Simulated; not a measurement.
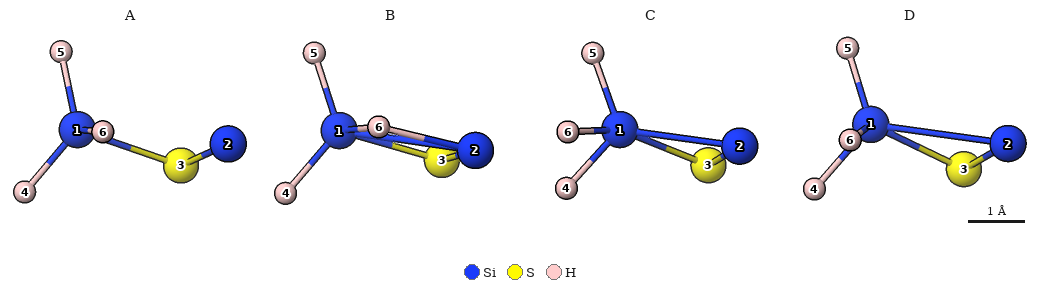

4 geometries from one relaxation of Si$_{2}$H$_{3}$S (charge +1), in shuffled order. Style: ball-and-stick. Shown at a tilt.

It is one of the separated reactants of a reaction.

All numbers below come from RKS PBE-D4/def2-SVP. (force threshold 0.03 eV/Å; at most 250 steps)

Put them in the order of the run, from the start to the converged end.

Answer. C, D, A, B. They are steps 0, 3, 6, 11, at +348.1 kJ/mol, +127.9 kJ/mol, +17.8 kJ/mol relative to the last. The largest move after the best rigid fit is that of H6, 1.30 Å. Largest moves by element: H 1.30 Å, Si 0.40 Å, S 0.28 Å. Among the contacts that change: Si2–H6 3.152 → 1.843 Å, Si1–Si2 2.239 → 2.678 Å, Si1–H6 1.420 → 1.618 Å, Si2–S3 2.033 → 2.125 Å. Among the angles between lasting bonds that change: Si2–Si1–H6 117.2° → 42.5°, S3–Si1–H6 160.1° → 93.1°, H4–Si1–H6 50.7° → 105.0°. After 11 geometry steps the energy has fallen by 348.1 kJ/mol. Largest force component: 2.9 eV/Å at the start, 0.028 eV/Å at the end. Cost: 14 s on 2 threads of Arm Neoverse V1, on a shared host.
